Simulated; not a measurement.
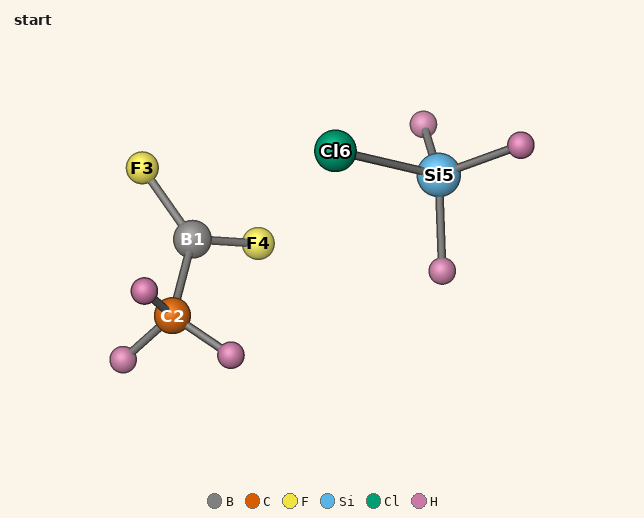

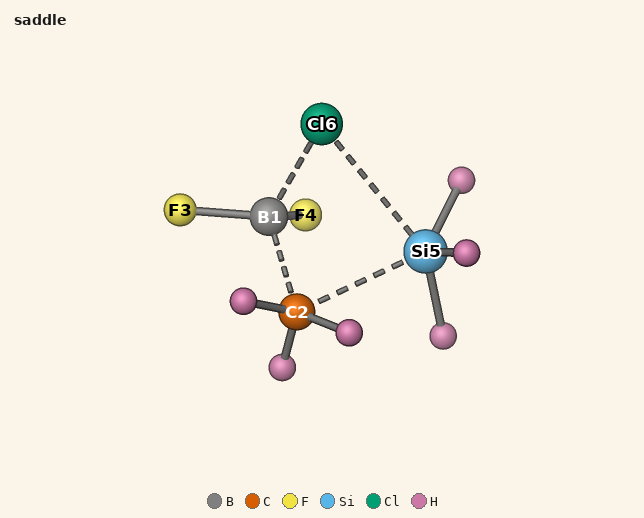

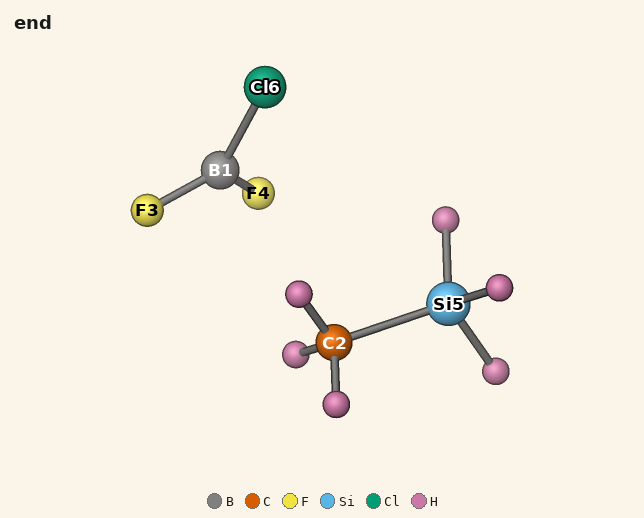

A saddle point and the two end points reached downhill from it. Broken sticks mark bonds that form or break. The species is neutral and a spin singlet. Geometries: PBE0-D4/def2-TZVP; all other levels are single points on them, and energies count from the start as drawn. Program: an electronic-structure code. In CBS estimates cores are frozen, and CCSD(T) − MP2 is taken in the smaller basis.

Question: Which bonds form and which break from start to end?

Answer: Formed: B1–Cl6, C2–Si5; broken: B1–C2, Si5–Cl6. At the saddle point B1···Cl6 is 1.93 Å, C2···Si5 is 2.21 Å, B1···C2 is 1.72 Å, Si5···Cl6 is 2.59 Å.

Give the electronic barrier and the reaction energy from start to end in kJ/mol (no zero-point energy) with CCSD(T)/CBS (MP2 limit from def2-TZVPP and def2-QZVPP plus CCSD(T) − MP2).

```json
{"level": "CCSD(T)/CBS (MP2 limit from def2-TZVPP and def2-QZVPP plus CCSD(T) − MP2)", "barrier": "228.2", "reaction energy": "+40.7"}
```
